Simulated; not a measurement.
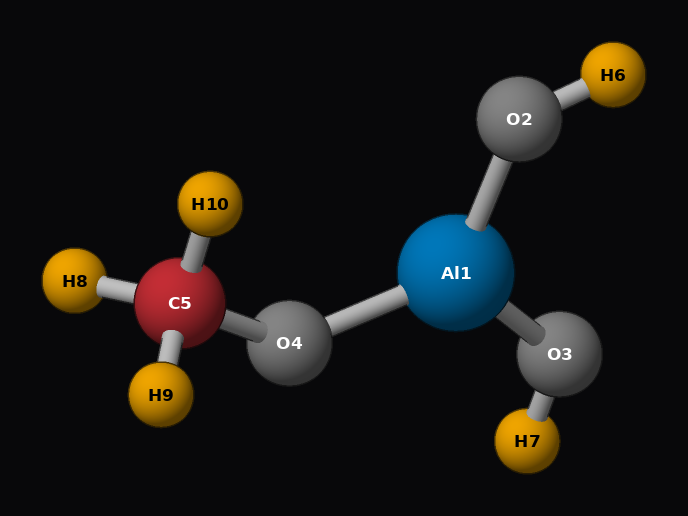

The questions are on Mulliken charges. Computed geometry: PBE0-D4/def2-TZVP optimisation. Level of theory: RKS PBE0-D4/def2-TZVP.

Give the Mulliken charges atom by atom.

```tsv
atom	value (e)
Al1	0.67
O2	−0.56
O3	−0.56
O4	−0.34
C5	−0.21
H6	0.32
H7	0.32
H8	0.12
H9	0.12
H10	0.13
```

Mulliken values depend strongly on the basis set and can even reverse the polarity of a bond.

Run time: the PBE0-D4/def2-TZVP relaxation behind this (10 atoms in its input) took 27 s of wall time on 8 threads of Arm Neoverse V2. The host was shared, so the time is rough. The program was a development build.
